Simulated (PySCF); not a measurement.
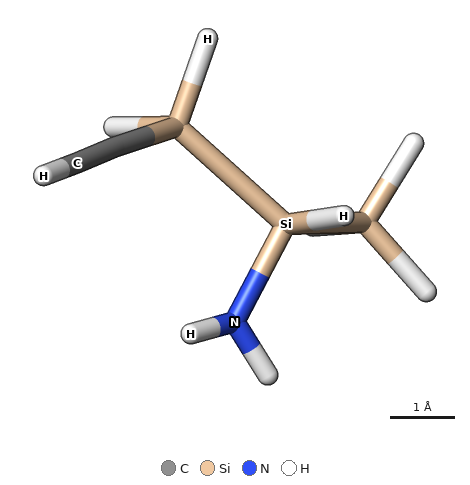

The input geometry (stick view, seen at a tilt). Bond lengths as drawn: C–C 1.20 Å, C–H 1.05 Å, C–Si 1.85 Å, H–N 1.01 Å, H–Si 1.47 to 1.49 Å, N–Si 1.73 Å and Si–Si 2.31 to 2.32 Å.

# Excited-state calculation, with input and output: C2H9NSi3

C2H9NSi3, SMILES C#C[SiH2][Si@@H](N)[SiH3], computed with TDDFT PBE0/def2-TZVP, vertical, gas phase, core orbitals frozen in the response (PySCF 2.14.0).

The run did not end well. The geometry comes from this level: GFN2-xTB.

**Input**
```
{"job": {"kind": "uv", "xc": "PBE0", "basis": "def2-TZVP", "nstates": 3, "ntriplets": 0, "tda": false, "scf": {"diis": false, "conv": 0.01, "max_cycle": 74}}, "charge": 0, "multiplicity": 1}
C      3.396402     0.180865     1.734597
C      2.492540    -0.391147     1.183836
Si     1.047729    -1.199739     0.350330
Si    -0.722234     0.285131     0.131088
N     -0.052989     1.613718    -0.757786
Si    -2.580814    -0.392729    -1.064079
H      4.199510     0.663655     2.214724
H      1.581126    -1.718662    -0.918331
H      0.721064    -2.366888     1.185531
H     -1.149987     0.708295     1.494554
H     -0.656335     2.356719    -1.072221
H      0.831729     2.002080    -0.471861
H     -3.590147     0.654161    -1.263972
H     -2.262031    -0.898302    -2.402128
H     -3.259976    -1.489167    -0.366195
```

The first line tells a small driver script what to run in PySCF; the rest is the geometry in Å.

Run as:
```bash
OMP_NUM_THREADS=1 python <driver script> task.json out
```

**What the program printed**
```
final grid: 117536 points
cycle   1  E = -1004.2903677226  dE =  2.645e-01  |g| = 5.416e-01  |ddm| = 3.100e+00
cycle   2  E = -1004.2425364616  dE =  4.783e-02  |g| = 6.975e-01  |ddm| = 9.202e-01
cycle   3  E = -1004.1269700554  dE =  1.156e-01  |g| = 1.042e+00  |ddm| = 1.137e+00
cycle   4  E = -1003.6824272463  dE =  4.445e-01  |g| = 1.616e+00  |ddm| = 2.396e+00
cycle   5  E = -1002.7005742980  dE =  9.819e-01  |g| = 2.783e+00  |ddm| = 3.002e+00
cycle   6  E = -996.8241441475  dE =  5.876e+00  |g| = 4.255e+00  |ddm| = 1.572e+02
cycle   7  E = -959.9987158580  dE =  3.683e+01  |g| = 1.183e+01  |ddm| = 1.557e+02
cycle   8  E = -934.7829384425  dE =  2.522e+01  |g| = 1.068e+01  |ddm| = 2.184e+01
cycle   9  E = -802.3681007929  dE =  1.324e+02  |g| = 1.865e+01  |ddm| = 2.728e+01
cycle  10  E = -451.6966793586  dE =  3.507e+02  |g| = 2.951e+01  |ddm| = 5.018e+01
[... 54 cycles left out ...]
cycle  65  E = -471.1445058024  dE =  7.705e+01  |g| = 3.031e+01  |ddm| = 7.889e+02
cycle  66  E = -548.1910260316  dE = -7.705e+01  |g| = 3.117e+01  |ddm| = 7.889e+02
cycle  67  E = -471.1445058024  dE =  7.705e+01  |g| = 3.031e+01  |ddm| = 7.889e+02
cycle  68  E = -548.1910260316  dE = -7.705e+01  |g| = 3.117e+01  |ddm| = 7.889e+02
cycle  69  E = -471.1445058024  dE =  7.705e+01  |g| = 3.031e+01  |ddm| = 7.889e+02
cycle  70  E = -548.1910260316  dE = -7.705e+01  |g| = 3.117e+01  |ddm| = 7.889e+02
cycle  71  E = -471.1445058024  dE =  7.705e+01  |g| = 3.031e+01  |ddm| = 7.889e+02
cycle  72  E = -548.1910260316  dE = -7.705e+01  |g| = 3.117e+01  |ddm| = 7.889e+02
cycle  73  E = -471.1445058024  dE =  7.705e+01  |g| = 3.031e+01  |ddm| = 7.889e+02
cycle  74  E = -548.1910260316  dE = -7.705e+01  |g| = 3.117e+01  |ddm| = 7.889e+02
SCF not converged, last energy = -548.1910260316
```

**Outcome**

| quantity | value |
| --- | --- |
| outcome | not converged |
| total energy | −548.191026 hartree |
| HOMO | −157.64 eV |
| LUMO | −154.47 eV |
| dipole moment | 566.94 D |
| hardware | 1 CPU thread, shared host |
| wall time | 1.7 min |
| peak memory | 0.85 GiB |

Some settings of this run were drawn to be unusual or wrong. The run did not converge. At least one of its steps failed, so the values that rest on that step are not results.

Hardware used: one thread of Arm Neoverse V1. The machine was shared with other jobs.
